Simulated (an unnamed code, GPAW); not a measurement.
# C2 in line between two Ir chains: current against bias, fitted and tested on a withheld row

System: C2 in line between two Ir chains, 16 Ir and 2 C in the cell. Cell as run: a = 9.000, b = 9.000, c = 39.257 Å, angles 90.0, 90.0, 90.0°, 18 atoms.

Method: unnamed-code plane waves; relaxation of the junction with the lead ends held; GPAW LCAO, PAW setups; Landauer transmission from Green's functions with principal layers (ASE), zero bias (GPAW 26.7.0). Settings shared by all rows: DZP basis, PBE, grid spacing 0.2 Å, smearing width 0.1 eV, energies (-2, 2, 0.025) eV, broadening 0.0001 eV, 1×1×2 SCF mesh, 10 k-points along the leads, period 11.5 Å, temperature 300 K. The run had no spin polarisation, so a magnetic state, which chains and small molecules with open shells often have, wasn't tested. Spin-orbit coupling is left out, which matters for the heavy atoms here. The currents use the zero-bias T(E) throughout, which holds only while the bias is small against the distance to the nearest feature.

Current through one cell, from the zero-bias transmission. not self-consistent under bias; the bias window is split evenly.

Computed values, one withheld:

```csv
bias (V),current (μA)
0.1,15.5
0.2,30.5
0.5,69.8
1,123.4
1.5,?
2,230.6
```

Q: What current should the row at bias = 1.5 V hold? Fit a suitable law to the other rows.

**Law.** With a transmission fixed at zero bias and a window split evenly, the current is odd in the bias: the first term is the conductance and the next ones follow the change of the transmission across the window. In symbols, I = c1 V + c3 V³ + c5 V⁵, with current in μA.

**Fit.** Least squares on 5 rows gives c1 = 148.47, c3 = -30.805 and c5 = 5.6281.

```csv
bias (V),computed,fit,computed − fit
0.1,15.5,14.82,0.68
0.2,30.5,29.45,1.05
0.5,69.8,70.56,-0.76
1,123.4,123.29,0.11
2,230.6,230.60,0.00
```

In this fit the linear term is a conductance of 1.92 G₀ (G₀ = 77.48 μS).

**Prediction.** At bias = 1.5 V the law predicts 161.48 μA. The computed value is 180.0 μA, 18.52 above the prediction (11.5 % of it). The row lies between fitted rows, so this is an interpolation. The miss is 28 times the rms residual of the fit, 0.66.

So the prediction fails: the law follows the fitted rows but not this one.

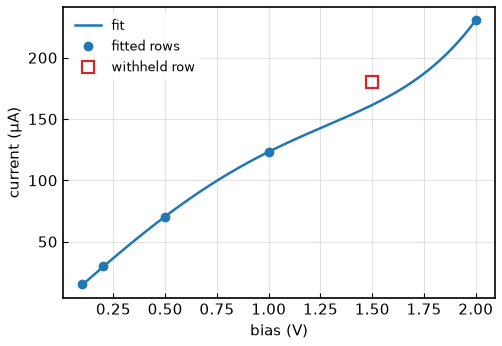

The rows, the fitted law and the withheld row.

Run time: 3.9 min on 1 thread of Intel Xeon Platinum 8559C (Emerald Rapids), shared host (GPAW, transmission, PBE, LCAO, Ir8C, 18 atoms, k-mesh 1×1×2, basis dzp, transverse mesh 1×1).

[Logs are printed without paths, hosts, clocks, repeated set-up lines and the standing remarks that a program may print on its own settings, such as how far it seeks lower states.]

[Hosts, paths, dates, database ids (printed as entryN), source tags and the programs' standing remarks are cut or masked in the printed files.]
